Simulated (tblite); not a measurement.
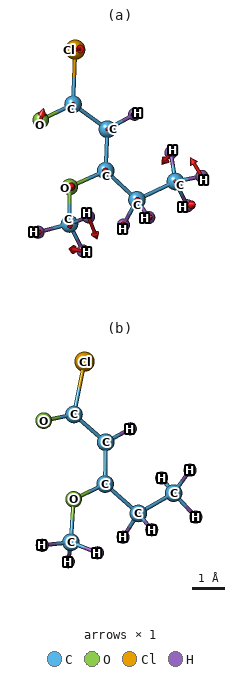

The structure of C6H9ClO2 before (top) and after (bottom) a relaxation, at one scale. The red arrows give the displacements, at their true length.

Style: ball-and-stick. Shown at a tilt.

The calculation used GFN2-xTB geometry optimisation, gas phase (tblite 0.8.0). 

> Describe what moved and what it gained.

The energy falls by 0.879 eV in 89 geometry steps. The atom that moves furthest after the best rigid fit is an H atom (0.89 Å). Largest moves by element: H 0.89 Å, Cl 0.52 Å, O 0.43 Å, C 0.22 Å. Near-neighbour distances that change, for instance: C–O 1.259 → 1.189 Å, C–C 1.447 → 1.503 Å, C–O 1.390 → 1.335 Å, C–Cl 1.751 → 1.804 Å. Among the angles between lasting bonds that change: C–C–Cl 119.4° → 110.2°, O–C–H 113.8° → 105.1°, C–C–O 123.4° → 131.5°. Groups turn about C–O by about 35°, C–C by about 35°.
